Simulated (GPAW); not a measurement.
# Deformation density of Be

Be, hexagonal, space group P6₃/mmc (No. 194), with a = 2.273 Å and c = 3.577 Å. Plotted is the PBE density from GPAW (a 450 eV cutoff and 12 × 12 × 7 k-points) minus the superposed densities of free spherical atoms, in a plane that holds the shortest Be–Be distance. The cell and the atoms were relaxed with PBE first. Green marks more electrons than in the free atoms, pink fewer; grey discs hide the 0.65 Å about each nucleus in or near the plane.

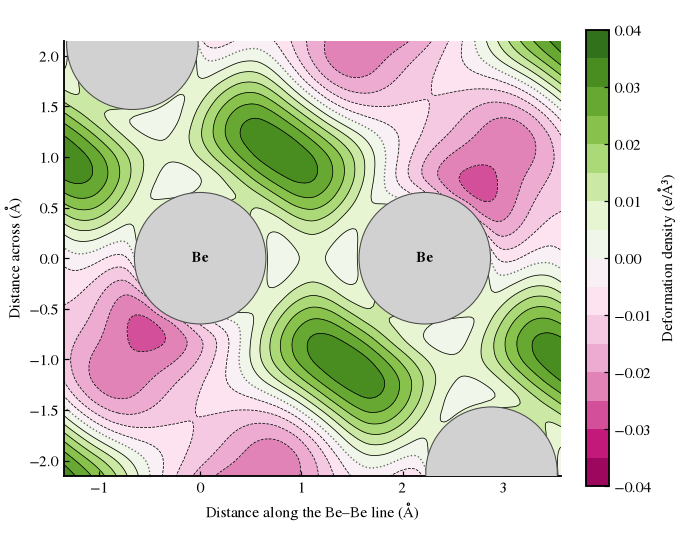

The two atoms are 2.22 Å apart. Halfway between them the deformation density is 0.006 e/Å³. There is no strong ridge between the nuclei, as is usual for metals, whose bonding electrons are spread over the whole crystal.

Unless a measurement is named, the values are calculated.

Run time: 3.2 s on 8 MPI ranks of Arm Neoverse V2, shared host (GPAW, SCF and density, PBE, Be, 2 atoms, k-mesh 12×12×7, cutoff 450 eV).
